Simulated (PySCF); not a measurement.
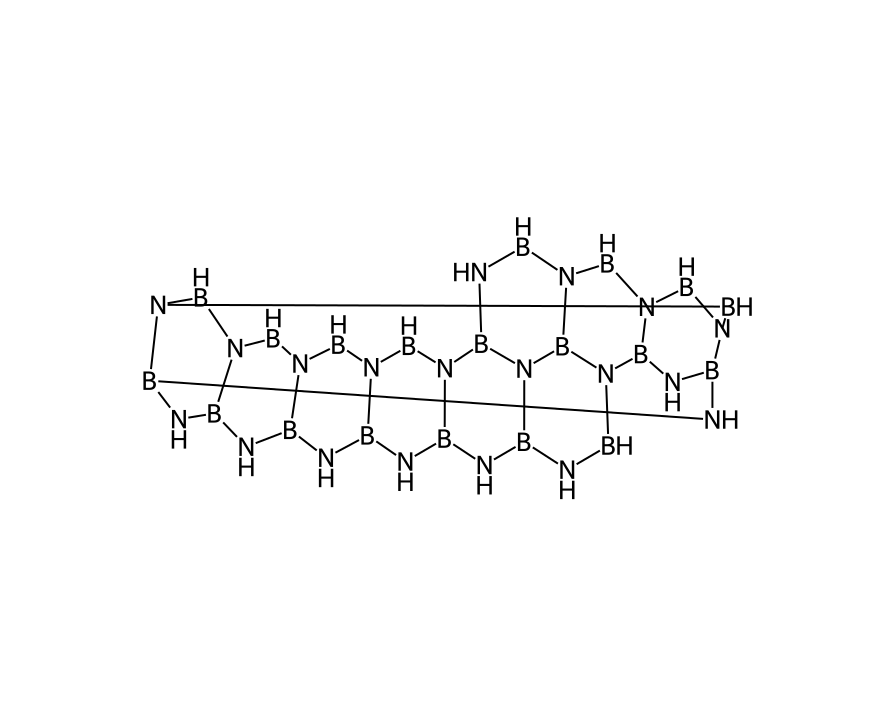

The geometry was computed by an optimisation with GFN2-xTB. No frequency run is at hand to confirm it as a minimum. Properties computed with PBE0/6-31G*, gas phase (PySCF 2.14.0). Excitations: vertical, Tamm–Dancoff approximation.

> What is the LUMO energy (Kohn–Sham orbital)?

0.06 eV.

> What is the dipole moment?

9.81 D.

> Estimate the brightest of the 6 lowest singlets.

6.23 eV.

> What is the mean static polarisability?

292.6 bohr³.

The geometry is semi-empirical. Around B such bond lengths and angles can be off by a tenth of an ångström or more and by several degrees, and values that hang on the shape move with them.

Cost: the PySCF run behind this (56 atoms in its input) took 74 s on 4 threads of Arm Neoverse V1, with a peak memory of 2.6 GiB. The host was shared, so the time is rough.
